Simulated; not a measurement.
# B: what a guessed cell relaxes into

Where does this trial cell of B go when cell and atoms are let free?

Method: DFT PBE, scalar-relativistic, plane waves, PAW.

## Step 1: The starting structure

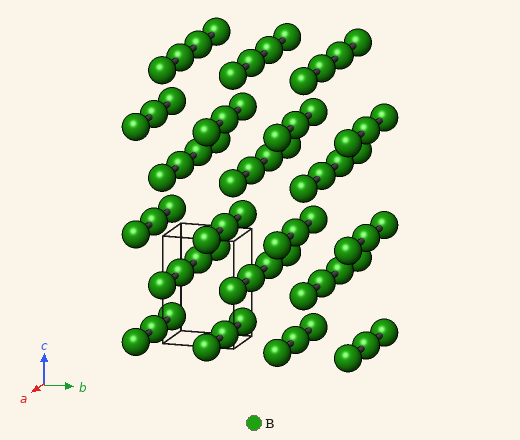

The starting structure, seen slightly off an axis (boron green). 3×3×3 cells are drawn. Atoms on the faces are drawn again on the opposite ones.

As a file:

```cif
data_structure
_symmetry_space_group_name_H-M 'Pmmn:1'
_symmetry_Int_Tables_number 59
_cell_length_a 1.7985
_cell_length_b 2.3181
_cell_length_c 3.4424
_cell_angle_alpha 90.000
_cell_angle_beta 90.000
_cell_angle_gamma 90.000
_cell_volume 14.35
loop_
_atom_site_label
_atom_site_type_symbol
_atom_site_symmetry_multiplicity
_atom_site_Wyckoff_symbol
_atom_site_fract_x
_atom_site_fract_y
_atom_site_fract_z
_atom_site_occupancy
B1 B 2 b 0.00000 0.50000 0.80575 1
```

The cell is invented: random cell by space group and Wyckoff sites (Pmmn, No. 59). The dimensions are guesses.

## Step 2: Probe: one point on a coarse mesh

File input.yaml:

```yaml
crystal:
  lattice:
    - [1.79847978, 0.0, 0.0]
    - [0.0, 2.31806724, 0.0]
    - [0.0, 0.0, 3.44237148]
  atoms:
    - { symbol: B, position: [0.0, 0.5, 0.80574651] }
    - { symbol: B, position: [0.5, 0.0, 0.19425349] }
basis:
  ecutwfc: 420
kpoints:
  mp_grid: { grid: [10, 8, 6] }
hamiltonian:
  xc: pbe
scf:
  occupations: { method: gaussian, width: 0.1 }
  lower_state_search: "off"
output:
  forces: true
  stress: true
  eigenvalues: true
```

The run is started by

```sh
$ dft run input.yaml --threads 1 --pin off --max-ram 2560MiB --backend cpu --events-out ev --progress --plain --runs-dir out
```

The log of the run:

```text
[... 29 lines left out ...]
SCF 1 converged in 6 iterations: F = -309.365806 eV  dr2 = 1.21e-11
SCF converged after 6 iterations
Free energy (F): -309.365806 eV
Harris-Foulkes:  -309.365806 eV  (|F-HF|=3.13e-12)
Internal energy: -309.362345 eV  (E = F + TS)
E sigma→0 (E₀):  -309.364075 eV
Entropy (-TS):   -0.003462 eV (-1.731 meV/atom)
Fermi energy:    10.788509 eV
--- Per-component energies (eV) ---
  E_band       = 22.414617
  E_kinetic    = 92.207613
  E_local      = -26.137087  (includes V_loc(G=0)·N_el)
  E_nonlocal   = 23.557334
  E_hartree    = 6.252206
  E_xc         = -63.018816
  E_vxc        = -74.740485  (∫ρ·V_xc dr)
  E_paw        = -156.797680  (= ΣΔE_a)
  E_vpaw       = -4.977168  (= ΣTr[D̂ρ^β])
  E_aug_tail   = -0.000004  (compensation charges beyond the density's cutoff)
  E_ewald      = -185.425911
  E_smearing   = -0.003462  (= −TS)
  E_closure    = 0.000000  (closes the sum)
  Σ components = -309.365806   (vs F -309.365806, Δ=0.00e0)
--- Forces (eV/Å), atoms counted from 1 ---
  atom   1  B      0.00000000     0.00000000     0.83900195
  atom   2  B      0.00000000    -0.00000000    -0.83900195
  max |Σ_I F_I| component: 0.00e0 eV/Å
--- Stress (GPa, compression-positive) ---
      -47.095450       0.000000       0.000000
        0.000000      10.938672       0.000000
        0.000000       0.000000      -3.356713
  P = ⅓ Tr σ = -13.1712 GPa (-131.712 kbar)
--- Band table (eV; the first three rows and the last of 120) ---
  k-point 0: bands = ["-6.2322", "4.1770", "6.1285", "12.6732", "21.0547", "21.9868", "25.5177"]
  k-point 1: bands = ["-6.0155", "2.0349", "8.7441", "12.8517", "20.4279", "22.0066", "25.1101"]
  k-point 2: bands = ["-5.4629", "-0.1423", "12.1718", "13.2729", "19.2465", "21.5641", "24.5802"]
  k-point 119: bands = ["6.2108", "6.2108", "12.8215", "12.8215", "13.1437", "13.1437", "16.6269"]
```

Run time: 1.6 s. Hardware: 1 thread of Arm Neoverse N1, shared host; peak memory 0.25 GiB.

The probe gives pressure -13.2 GPa, largest force 0.84 eV/Å, gap on this mesh none (metal). A cheap, loose relaxation comes first.

## Step 3: Rough relaxation on the coarse mesh

Edit input.yaml of step 2 so:

```diff
@@ -21 +21,6 @@
   eigenvalues: true
+relax:
+  adjacent_minimum: "off"
+  f_tol: 0.04
+  max_steps: 70
+  cell: { stress_tol: 0.4 }
```

The run is started by

```sh
$ dft run input.yaml --threads 1 --pin off --max-ram 2560MiB --backend cpu --events-out ev --progress --plain --runs-dir out
```

The log of the run:

```text
Warning: RAYON_NUM_THREADS=1 ignored (pool sized by the plan → 1); use --threads N
Engine: dft, aarch64-unknown-linux-gnu
Pseudopotentials: kind: paw
Pseudopotential: B, paw, valence charge 3, recommended cutoff 420 eV (normal), B.paw
Functional definition: PBE
  parameter kappa = 0.804
  parameter beta = 0.06672455060314922
  exchange = pbe_x(kappa = kappa, mu = beta*pi^2/3)
  correlation = pbe_c(beta = beta)
Crystal: 2 atoms, lattice volume = 14.351 Å³
Basis set: ecut = 420 eV, 279 PW (Γ), exchange–correlation on 30×32×48 points (8 copies of the dense FFT grid, shifted against one another)
Bands: 7, of which v1, the nominal top of the filled ones, is band 3 counted from 1 (2 counted from 0)
Symmetry: 8 space group operations
Space group: Pmmn (ITA 59), of the structure as read, at distance tolerance 2.4e-5 Å
k-points: 120 of 480
Non-local potential: B, projectors of the file, l = 0: 2, l = 1: 2, l = 2: 1
PAW form: soft (Blöchl's): semilocal exchange-correlation on the pseudo side does not see the compensation charge
PAW one-centre angular grid: B, 110 points (default); XC on 64 Gauss nodes
Initial density: superposition of atomic densities (neutral atoms: chi_scale 0, normalization atom), corrected by the library's trained network
Initial wavefunctions: pseudopotential atomic-orbital guess
Functional: x = pbe(κ = 0.804, μ = 0.2195149727645171), c = pbe(β = 0.06672455060314922)
SCF iter   1: F=—  HF=-309.369447 eV  |F-HF|=—  |Δ(HF+E_count)|=         —  Δρ=7.39e-3  dr2=1.19e-2  ethr=1.77e-3  ⟨swp⟩=4.5  Hψ=5797  notcnv=0
preconditioner: auto → none  [metal: Δε(μ)=0.071 eV  Ē_g=13.866 eV  σ=0.100 eV  W_gap=0.38  n_scr=2 (ndim 8)  ℏωp=24.0 eV  f_vac=0.000  D(μ)=0.59/eV (n_scr^D=4)  sad-step TF]
SCF iter   2: F=—  HF=-309.367078 eV  |F-HF|=—  |Δ(HF+E_count)|=   2.37e-3  Δρ=4.13e-3  dr2=3.96e-3  ethr=1.99e-4  ⟨swp⟩=1.0  Hψ=1800  notcnv=0
SCF iter   3: F=—  HF=-309.365800 eV  |F-HF|=—  |Δ(HF+E_count)|=   1.28e-3  Δρ=2.02e-4  dr2=2.81e-6  ethr=6.60e-5  ⟨swp⟩=2.2  Hψ=1083  notcnv=0
SCF iter   4: F=—  HF=-309.365806 eV  |F-HF|=—  |Δ(HF+E_count)|=   6.62e-6  Δρ=4.13e-5  dr2=4.90e-7  ethr=4.68e-8  ⟨swp⟩=2.4  Hψ=1137  notcnv=0
iter 5 did not close the SCF: its close was put off for the readings that it lacked (scf_convergence_deferred on its scf_iter line)
SCF iter   5: F=-309.365806 eV  HF=-309.365806 eV  |F-HF|=9.50e-10  |Δ(HF+E_count)|=   1.81e-7  Δρ=5.39e-6  dr2=1.48e-9  ethr=8.17e-9  ⟨swp⟩=2.2  Hψ=1072  notcnv=0
SCF iter   6: F=-309.365806 eV  HF=-309.365806 eV  |F-HF|=2.39e-12  |Δ(HF+E_count)|=   1.14e-9  Δρ=3.46e-7  dr2=1.15e-11  ethr=2.46e-11  ⟨swp⟩=2.4  Hψ=2960  notcnv=0
SCF 1 converged in 6 iterations: F = -309.365806 eV  dr2 = 1.15e-11
relax step   1: F+E_penalty+E_count = -309.36580612 eV  Δ(F+E_penalty+E_count) = +0.000e0 eV  max|allowed force component| = 8.390e-1 eV/Å  Δτ_max = 0.0000 Å  P = -13.171 GPa  Ω = 14.351 Å³  (6 SCF iters, dr2 threshold 1.00e-7 eV, accepted)
Crystal: 2 atoms, lattice volume = 14.664 Å³
Basis set: ecut = 420 eV, 275 PW (Γ), exchange–correlation on 30×32×48 points (8 copies of the dense FFT grid, shifted against one another)
Initial density: handed on by an earlier stage of this run
Initial wavefunctions: those handed on with the density
iter 1 solved again at ethr=5.65e-4 eV; its pass at ethr=3.10e-3 eV (dr2=3.39e-2 eV) is discarded
SCF iter   1: F=—  HF=-309.696766 eV  |F-HF|=—  |Δ(HF+E_count)|=         —  Δρ=1.35e-2  dr2=3.47e-2  ethr=5.65e-4  ⟨swp⟩=1.0  Hψ=7942  notcnv=0
preconditioner: auto → none  [metal: Δε(μ)=0.048 eV  Ē_g=14.152 eV  σ=0.100 eV  W_gap=0.27  n_scr=2 (ndim 8)  ℏωp=23.8 eV  f_vac=0.000  D(μ)=0.88/eV (n_scr^D=8)]
SCF iter   2: F=—  HF=-309.684236 eV  |F-HF|=—  |Δ(HF+E_count)|=   1.25e-2  Δρ=5.08e-3  dr2=2.80e-3  ethr=5.65e-4  ⟨swp⟩=2.8  Hψ=1528  notcnv=0
SCF iter   3: F=—  HF=-309.683277 eV  |F-HF|=—  |Δ(HF+E_count)|=   9.59e-4  Δρ=1.15e-3  dr2=1.38e-4  ethr=4.67e-5  ⟨swp⟩=1.6  Hψ=972  notcnv=0
SCF iter   4: F=—  HF=-309.683244 eV  |F-HF|=—  |Δ(HF+E_count)|=   3.28e-5  Δρ=1.39e-4  dr2=8.48e-7  ethr=2.31e-6  ⟨swp⟩=2.2  Hψ=1171  notcnv=0
iter 5 did not close the SCF: its close was put off for the readings that it lacked (scf_convergence_deferred on its scf_iter line)
SCF iter   5: F=-309.683245 eV  HF=-309.683245 eV  |F-HF|=3.00e-9  |Δ(HF+E_count)|=   7.38e-7  Δρ=7.30e-6  dr2=5.92e-9  ethr=1.41e-8  ⟨swp⟩=2.0  Hψ=1107  notcnv=0
SCF iter   6: F=-309.683245 eV  HF=-309.683245 eV  |F-HF|=1.59e-11  |Δ(HF+E_count)|=   2.03e-9  Δρ=7.60e-7  dr2=2.55e-11  ethr=9.86e-11  ⟨swp⟩=1.3  Hψ=2539  notcnv=0
SCF 2 converged in 6 iterations: F = -309.683245 eV  dr2 = 2.55e-11
relax step   2: F+E_penalty+E_count = -309.68324460 eV  Δ(F+E_penalty+E_count) = -3.174e-1 eV  max|allowed force component| = 1.220e0 eV/Å  Δτ_max = 0.0371 Å  P = -8.533 GPa  Ω = 14.664 Å³  energy of the carried Pulay correction = -5.472e-4 eV  (6 SCF iters, dr2 threshold 2.00e-7 eV, accepted)
Crystal: 2 atoms, lattice volume = 14.508 Å³
iter 1 solved again at ethr=1.20e-3 eV; its pass at ethr=3.10e-3 eV (dr2=7.19e-2 eV) is discarded
SCF iter   1: F=—  HF=-310.244795 eV  |F-HF|=—  |Δ(HF+E_count)|=         —  Δρ=1.97e-2  dr2=7.28e-2  ethr=1.20e-3  ⟨swp⟩=1.0  Hψ=8089  notcnv=0
preconditioner: auto → none  [metal: Δε(μ)=0.000 eV  Ē_g=14.937 eV  σ=0.100 eV  W_gap=0.00  n_scr=2 (ndim 8)  ℏωp=23.9 eV  f_vac=0.000  D(μ)=0.82/eV (n_scr^D=8)]
SCF iter   2: F=—  HF=-310.218061 eV  |F-HF|=—  |Δ(HF+E_count)|=   2.67e-2  Δρ=7.31e-3  dr2=6.27e-3  ethr=1.20e-3  ⟨swp⟩=2.8  Hψ=1534  notcnv=0
SCF iter   3: F=—  HF=-310.215881 eV  |F-HF|=—  |Δ(HF+E_count)|=   2.18e-3  Δρ=1.48e-3  dr2=2.33e-4  ethr=1.04e-4  ⟨swp⟩=1.7  Hψ=1286  notcnv=0
SCF iter   4: F=—  HF=-310.215840 eV  |F-HF|=—  |Δ(HF+E_count)|=   4.17e-5  Δρ=2.68e-4  dr2=3.57e-6  ethr=3.89e-6  ⟨swp⟩=2.2  Hψ=1173  notcnv=0
SCF iter   5: F=—  HF=-310.215854 eV  |F-HF|=—  |Δ(HF+E_count)|=   1.44e-5  Δρ=9.90e-6  dr2=1.15e-8  ethr=5.94e-8  ⟨swp⟩=1.7  Hψ=1075  notcnv=0
SCF iter   6: F=-310.215854 eV  HF=-310.215854 eV  |F-HF|=1.05e-10  |Δ(HF+E_count)|=   1.35e-9  Δρ=1.14e-6  dr2=7.11e-11  ethr=1.92e-10  ⟨swp⟩=1.6  Hψ=2760  notcnv=0
the search or the solves at the SCF's close seem to have found levels that the self-consistency loop had missed (the run counts 1). By its estimate they hold under 1e-12 electrons; where the run keeps them, the occupations were computed again with them
SCF 3 converged in 6 iterations: F = -310.215854 eV  dr2 = 7.11e-11
relax step   3: F+E_penalty+E_count = -310.21585389 eV  Δ(F+E_penalty+E_count) = -5.326e-1 eV  max|allowed force component| = 1.152e0 eV/Å  Δτ_max = 0.0478 Å  P = +7.490 GPa  Ω = 14.508 Å³  energy of the carried Pulay correction = -2.758e-4 eV  (6 SCF iters, dr2 threshold 2.00e-7 eV, accepted)
[... from here on, the SCF cycles and remarks between the steps are left out ...]
relax step   4: F+E_penalty+E_count = -310.48386788 eV  Δ(F+E_penalty+E_count) = -2.680e-1 eV  max|allowed force component| = 9.779e-1 eV/Å  Δτ_max = 0.0488 Å  P = +28.295 GPa  Ω = 14.319 Å³  energy of the carried Pulay correction = +5.733e-5 eV  (6 SCF iters, dr2 threshold 2.00e-7 eV, accepted)
relax step   5: F+E_penalty+E_count = -310.56100809 eV  Δ(F+E_penalty+E_count) = -7.714e-2 eV  max|allowed force component| = 8.615e-1 eV/Å  Δτ_max = 0.0202 Å  P = +29.322 GPa  Ω = 14.444 Å³  energy of the carried Pulay correction = -1.627e-4 eV  (6 SCF iters, dr2 threshold 2.00e-7 eV, accepted)
relax step   6: F+E_penalty+E_count = -310.76852357 eV  Δ(F+E_penalty+E_count) = -2.075e-1 eV  max|allowed force component| = 2.065e-1 eV/Å  Δτ_max = 0.0501 Å  P = +16.480 GPa  Ω = 15.289 Å³  energy of the carried Pulay correction = -1.604e-3 eV  (6 SCF iters, dr2 threshold 2.00e-7 eV, accepted)
relax step   7: F+E_penalty+E_count = -310.83132473 eV  Δ(F+E_penalty+E_count) = -6.280e-2 eV  max|allowed force component| = 7.800e-2 eV/Å  Δτ_max = 0.0337 Å  P = +4.327 GPa  Ω = 16.238 Å³  energy of the carried Pulay correction = -3.129e-3 eV  (6 SCF iters, dr2 threshold 2.00e-7 eV, accepted)
relax step   8: F+E_penalty+E_count = -310.83613824 eV  Δ(F+E_penalty+E_count) = -4.814e-3 eV  max|allowed force component| = 6.804e-2 eV/Å  Δτ_max = 0.0020 Å  P = +2.827 GPa  Ω = 16.452 Å³  energy of the carried Pulay correction = -3.459e-3 eV  (6 SCF iters, dr2 threshold 2.00e-7 eV, accepted)
relax step   9: F+E_penalty+E_count = -310.83996049 eV  Δ(F+E_penalty+E_count) = -3.822e-3 eV  max|allowed force component| = 1.392e-2 eV/Å  Δτ_max = 0.0044 Å  P = +0.788 GPa  Ω = 16.875 Å³  energy of the carried Pulay correction = -4.101e-3 eV  (6 SCF iters, dr2 threshold 2.00e-7 eV, accepted)
relax step  10: F+E_penalty+E_count = -310.84068702 eV  Δ(F+E_penalty+E_count) = -7.265e-4 eV  max|allowed force component| = 1.391e-2 eV/Å  Δτ_max = 0.0058 Å  P = +0.249 GPa  Ω = 17.056 Å³  energy of the carried Pulay correction = -4.369e-3 eV  (6 SCF iters, dr2 threshold 2.00e-7 eV, accepted)
relax step  11: F+E_penalty+E_count = -310.84066750 eV  Δ(F+E_penalty+E_count) = +1.952e-5 eV  max|allowed force component| = 2.134e-2 eV/Å  Δτ_max = 0.0016 Å  P = -0.369 GPa  Ω = 17.124 Å³  energy of the carried Pulay correction = -4.470e-3 eV  (6 SCF iters, dr2 threshold 2.00e-7 eV, accepted)
relax step  12: F+E_penalty+E_count = -310.84072296 eV  Δ(F+E_penalty+E_count) = -5.546e-5 eV  max|allowed force component| = 1.170e-3 eV/Å  Δτ_max = 0.0026 Å  P = -0.035 GPa  Ω = 17.142 Å³  energy of the carried Pulay correction = -4.497e-3 eV  (6 SCF iters, dr2 threshold 2.00e-7 eV, accepted)
relax step  13: F+E_penalty+E_count = -310.87754299 eV  Δ(F+E_penalty+E_count) = -3.682e-2 eV  max|allowed force component| = 1.969e-2 eV/Å  Δτ_max = 0.0000 Å  P = +1.531 GPa  Ω = 17.142 Å³  stress off target by 3.38e0 GPa  SCF on the basis re-selected at this cell (its energy is not comparable with the rows above)  (6 SCF iters)
relax step  14: F+E_penalty+E_count = -310.88157416 eV  Δ(F+E_penalty+E_count) = -4.031e-3 eV  max|allowed force component| = 9.056e-2 eV/Å  Δτ_max = 0.0148 Å  P = +0.920 GPa  Ω = 17.660 Å³  energy of the carried Pulay correction = -9.339e-4 eV  (6 SCF iters, dr2 threshold 2.00e-7 eV, accepted)
relax step  15: F+E_penalty+E_count = -310.89262841 eV  Δ(F+E_penalty+E_count) = -1.105e-2 eV  max|allowed force component| = 2.438e-2 eV/Å  Δτ_max = 0.0447 Å  P = -0.482 GPa  Ω = 18.759 Å³  energy of the carried Pulay correction = -3.771e-3 eV  (6 SCF iters, dr2 threshold 2.00e-7 eV, accepted)
relax step  16: F+E_penalty+E_count = -310.88817500 eV  Δ(F+E_penalty+E_count) = +4.453e-3 eV  max|allowed force component| = 1.015e-1 eV/Å  Δτ_max = 0.0072 Å  P = +3.130 GPa  Ω = 18.672 Å³  energy of the carried Pulay correction = -3.423e-3 eV  (6 SCF iters, dr2 threshold 2.00e-7 eV, rejected (line search))
relax step  17: F+E_penalty+E_count = -310.89277575 eV  Δ(F+E_penalty+E_count) = -1.473e-4 eV  max|allowed force component| = 3.696e-3 eV/Å  Δτ_max = 0.0018 Å  P = -0.042 GPa  Ω = 18.767 Å³  energy of the carried Pulay correction = -3.783e-3 eV  (6 SCF iters, accepted)
Basis set: ecut = 420 eV, 373 PW (Γ), exchange–correlation on 24×40×54 points (8 copies of the dense FFT grid, shifted against one another)
iter 1 solved again at ethr=1.54e-7 eV; its pass at ethr=3.10e-3 eV (dr2=9.22e-6 eV) is discarded
SCF iter   1: F=—  HF=-310.897414 eV  |F-HF|=—  |Δ(HF+E_count)|=         —  Δρ=3.52e-4  dr2=2.64e-6  ethr=1.54e-7  ⟨swp⟩=3.3  Hψ=8678  notcnv=0
preconditioner: auto → none  [insulator: Δε(μ)=0.141 eV  Ē_g=14.611 eV  σ=0.100 eV  W_gap=0.65  n_scr=4 (ndim 8)  ℏωp=21.0 eV  f_vac=0.000  D(μ)=0.13/eV (n_scr^D=0)  ε∞_Penn≈3.1]
SCF iter   2: F=—  HF=-310.897439 eV  |F-HF|=—  |Δ(HF+E_count)|=   2.53e-5  Δρ=1.82e-4  dr2=6.78e-7  ethr=4.41e-8  ⟨swp⟩=2.6  Hψ=1212  notcnv=0
SCF iter   3: F=—  HF=-310.897448 eV  |F-HF|=—  |Δ(HF+E_count)|=   8.47e-6  Δρ=5.59e-6  dr2=1.37e-9  ethr=1.13e-8  ⟨swp⟩=2.0  Hψ=1202  notcnv=0
iter 4 did not close the SCF: its close was put off for the readings that it lacked (scf_convergence_deferred on its scf_iter line)
SCF iter   4: F=-310.897448 eV  HF=-310.897448 eV  |F-HF|=6.65e-11  |Δ(HF+E_count)|=   7.21e-9  Δρ=6.98e-7  dr2=4.31e-11  ethr=2.28e-11  ⟨swp⟩=2.1  Hψ=1204  notcnv=0
iter 5 did not close the SCF: its close was put off for the readings that it lacked (scf_convergence_deferred on its scf_iter line)
SCF iter   5: F=-310.897448 eV  HF=-310.897448 eV  |F-HF|=2.27e-12  |Δ(HF+E_count)|=  7.68e-11  Δρ=8.41e-8  dr2=3.78e-13  ethr=1.00e-12  ⟨swp⟩=2.3  Hψ=1144  notcnv=0
SCF iter   6: F=-310.897448 eV  HF=-310.897448 eV  |F-HF|=5.68e-14  |Δ(HF+E_count)|=  2.50e-12  Δρ=8.15e-9  dr2=4.28e-15  ethr=1.00e-12  ⟨swp⟩=1.1  Hψ=2096  notcnv=0
SCF 18 converged in 6 iterations: F = -310.897448 eV  dr2 = 4.28e-15
relax step  18: F+E_penalty+E_count = -310.89744793 eV  Δ(F+E_penalty+E_count) = -4.672e-3 eV  max|allowed force component| = 9.450e-5 eV/Å  Δτ_max = 0.0000 Å  P = -0.031 GPa  Ω = 18.767 Å³  stress off target by 2.42e-1 GPa  SCF on the basis re-selected at this cell (its energy is not comparable with the rows above)  (6 SCF iters)
basis re-selected at this cell: Δ(F+E_penalty+E_count) = -4.672e-3 eV, ΔP = +0.011 GPa vs the last step (what re-selecting the basis moved, of the pressure what is left beyond the Pulay correction that the steps carried, after the strain that the cell walked since its last selection, with what the two solves' SCF thresholds leave and, on support functions, any second-order correction that the steps lacked; it is no measure of the basis error at this ecutwfc). The dense FFT grid was sized anew with the basis: this SCF ran on 12×20×27 points, the steps before it on 12×20×25, so part of this shift can come from that change (see relax.cell in the input reference). This SCF's stress stands 2.42e-1 GPa from its target on what of the cell is left free (relax.cell.stress_tol is 4.00e-1 GPa) and its largest allowed force component is 9.45e-5 eV/Å (relax.f_tol is 4.00e-2 eV/Å): within both
SCF converged after 6 iterations
Free energy (F): -310.897448 eV
Harris-Foulkes:  -310.897448 eV  (|F-HF|=5.68e-14)
Internal energy: -310.896795 eV  (E = F + TS)
E sigma→0 (E₀):  -310.897121 eV
Entropy (-TS):   -0.000653 eV (-0.327 meV/atom)
Fermi energy:    6.489716 eV
--- Per-component energies (eV) ---
  E_band       = -4.289248
  E_kinetic    = 97.984974
  E_local      = -122.632054  (includes V_loc(G=0)·N_el)
  E_nonlocal   = 23.081033
  E_hartree    = 39.142001
  E_xc         = -63.808094
  E_vxc        = -75.610479  (∫ρ·V_xc dr)
  E_paw        = -157.261029  (= ΣΔE_a)
  E_vpaw       = -5.396717  (= ΣTr[D̂ρ^β])
  E_aug_tail   = -0.000007  (compensation charges beyond the density's cutoff)
  E_ewald      = -127.403620
  E_smearing   = -0.000653  (= −TS)
  E_closure    = -0.000000  (closes the sum)
  Σ components = -310.897448   (vs F -310.897448, Δ=0.00e0)
--- Forces (eV/Å), atoms counted from 1 ---
  atom   1  B     -0.00000000     0.00000000     0.00009450
  atom   2  B      0.00000000    -0.00000000    -0.00009450
  max |Σ_I F_I| component: 0.00e0 eV/Å
--- Stress (GPa, compression-positive) ---
       -0.170026       0.000000       0.000000
        0.000000      -0.165634       0.000000
        0.000000       0.000000       0.242120
  P = ⅓ Tr σ = -0.0312 GPa (-0.312 kbar)
--- Band table (eV; the first three rows and the last of 120) ---
  k-point 0: bands = ["-9.5047", "0.5765", "1.0440", "4.4210", "9.2734", "14.8543", "17.3323"]
  k-point 1: bands = ["-9.4567", "-0.0767", "1.0622", "5.3931", "9.3147", "14.5901", "16.9587"]
  k-point 2: bands = ["-9.3560", "-0.9841", "1.0989", "7.0556", "9.3952", "14.1212", "16.3649"]
  k-point 119: bands = ["0.4046", "0.4046", "10.1114", "10.1114", "14.6100", "14.6100", "14.7132"]
--- Relaxed structure (16 steps of the walk, 15 accepted, 2 SCFs on fresh bases) ---
  F+E_penalty+E_count = -310.89744793 eV   max|allowed force component| = 9.450e-5 eV/Å   (the final SCF, on the basis selected at the relaxed cell)
  cell:  # Å, volume = 18.7667 Å³
    - [1.623561638527126, -6.764679441138122e-32, -1.1108687284994284e-32]
    - [-8.719020350400485e-32, 2.888287666911823, 5.257368419653981e-17]
    - [-2.1262528895433536e-32, 7.807286516705849e-17, 4.002019611729839]
  atoms:
    - { symbol: B, position: [0.0, 0.5, 0.8963891230746871] }
    - { symbol: B, position: [0.5, -7.472128927001006e-18, 0.10361087692531307] }
```

It took 36 s on 1 thread of Arm Neoverse N1, shared host; peak memory 0.27 GiB.

Step by step:

| step | E - E(step 1) (eV/cell) | largest force component (eV/Å) | pressure (GPa) | volume (Å³) |
| --- | --- | --- | --- | --- |
| 1 | 0.0000 | 0.8390 | -13.17 | 14.35 |
| 2 | -0.3174 | 1.2199 | -8.53 | 14.66 |
| 3 | -0.8500 | 1.1524 | 7.49 | 14.51 |
| 4 | -1.1181 | 0.9779 | 28.30 | 14.32 |
| 5 | -1.1952 | 0.8615 | 29.32 | 14.44 |
| 6 | -1.4027 | 0.2065 | 16.48 | 15.29 |
| 7 | -1.4655 | 0.0780 | 4.33 | 16.24 |
| 8 | -1.4703 | 0.0680 | 2.83 | 16.45 |
| 9 | -1.4742 | 0.0139 | 0.79 | 16.88 |
| 10 | -1.4749 | 0.0139 | 0.25 | 17.06 |
| 11 | -1.4749 | 0.0213 | -0.37 | 17.12 |
| 12 | -1.4749 | 0.0012 | -0.04 | 17.14 |
| 13 | -1.5117 | 0.0197 | 1.53 | 17.14 |
| 14 | -1.5158 | 0.0906 | 0.92 | 17.66 |
| 15 | -1.5268 | 0.0244 | -0.48 | 18.76 |
| 16 | -1.5224 | 0.1015 | 3.13 | 18.67 |
| 17 | -1.5270 | 0.0037 | -0.04 | 18.77 |
| 18 | -1.5316 | 0.0001 | -0.03 | 18.77 |

Step 1 is the start. Steps 13, 18 each repeat the geometry before them on a plane-wave basis chosen anew, so the energy can jump there without any move. Step 16 was tried and not accepted.

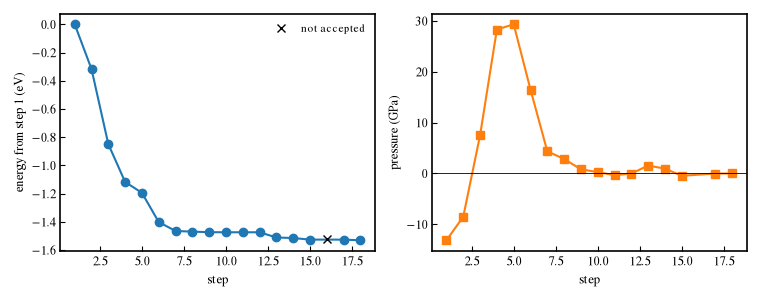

Energy and pressure along the relaxation.

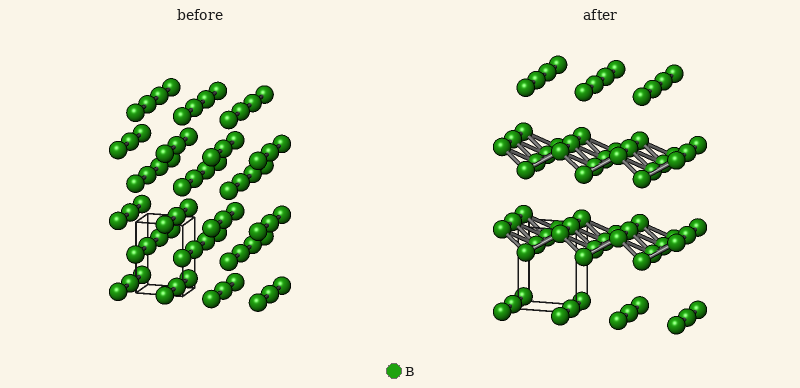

Before and after, at one scale.

|  | before | after | change |
| --- | --- | --- | --- |
| a (Å) | 1.798 | 1.624 | -9.7 % |
| b (Å) | 2.318 | 2.888 | +24.6 % |
| c (Å) | 3.442 | 4.002 | +16.3 % |
| volume (Å³/atom) | 7.18 | 9.38 | +30.8 % |
| shortest distance (Å) | 1.798 | 1.624 | -9.7 % |
| space group (0.01 Å) | Pmmn | Pmmn | same |

Forces and stress were held to the start's 8 operations: a distortion of lower symmetry was not tested.

(Continued in part 2 of 2.)
